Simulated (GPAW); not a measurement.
# Across a slab of Ta₂N

Ta₂N in the trigonal space group P3̄m1, with a = 3.122 Å and c = 4.856 Å. An unrelaxed 9.7 Å thick slab with its faces normal to [001] was run with PBE in GPAW. The curves are averages over planes parallel to the faces: above, the electron density less that of free spherical atoms; below, what this does to the electrostatic potential. Grey lines mark the atomic planes; the vacuum lies on both sides.

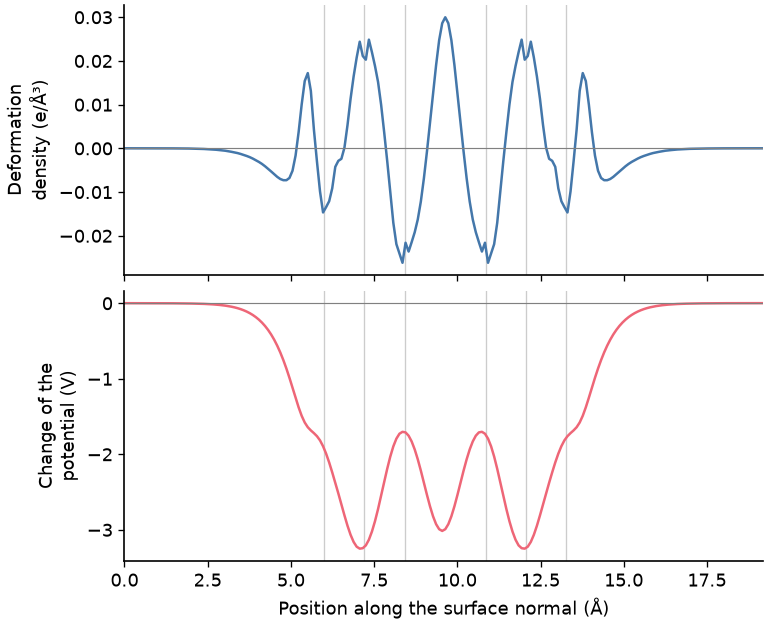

Averaged over the slab the potential changes by −2.28 V. Superposed free atoms alone have a mean inner potential of 32.14 V, so the slab comes to 29.86 V. The inner potential measures how far the electron clouds reach out, and bonding draws them in. The run says nothing on whether this crystal structure is the stable one.

Unless a measurement is named, the values are calculated.

What the underlying runs cost (GPAW, PBE, Ta2N, cutoff 550 eV), all on 4 MPI ranks of Arm Neoverse V1, shared host:

| run | atoms | k-mesh | wall time |
| --- | --- | --- | --- |
| SCF and density | 3 | 7×7×4 | 9.4 s |
| slab of the crystal | – | 6×3×1 | 67 s |
